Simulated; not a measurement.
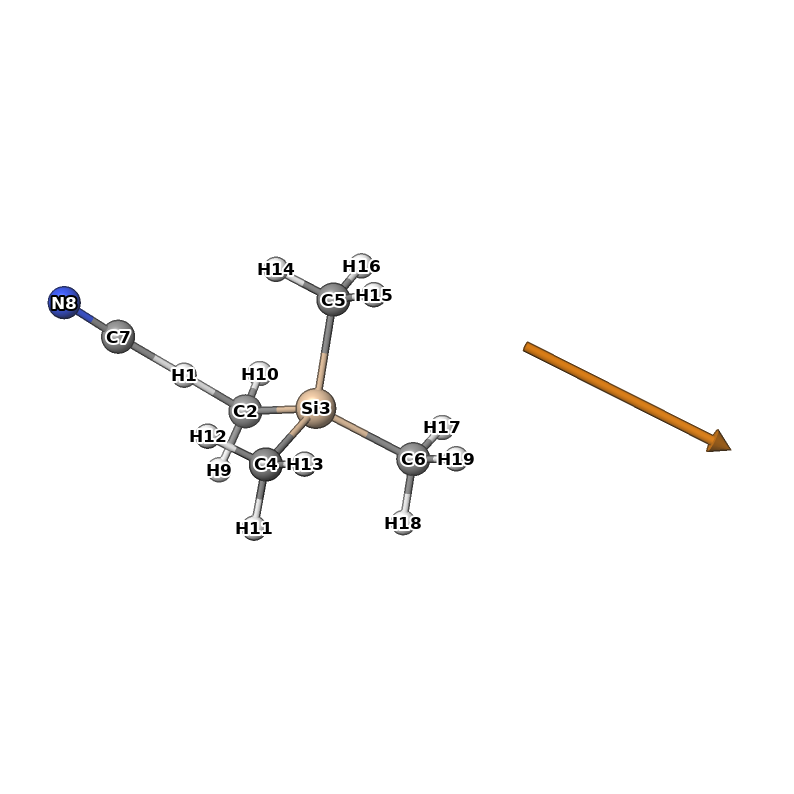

The arrow beside the molecule shows the direction of the dipole moment, from the negative to the positive end (its length means nothing). The species is neutral and a spin doublet. Geometry: start. Properties computed with UKS PBE0-D4/def2-SVP.

Estimate the dipole moment.

Answer. 4.91 D; it points from the side of N8 to the side of H17, H18, H19 (the outermost atoms at the two ends).

The PBE0-D4/def2-SVP run behind this (19 atoms in its input) needed 2.1 min of wall time on one NVIDIA H100 GPU, with 4 threads of AMD EPYC 7R13. The host and GPU were shared, so the time is rough. The program was a development build.
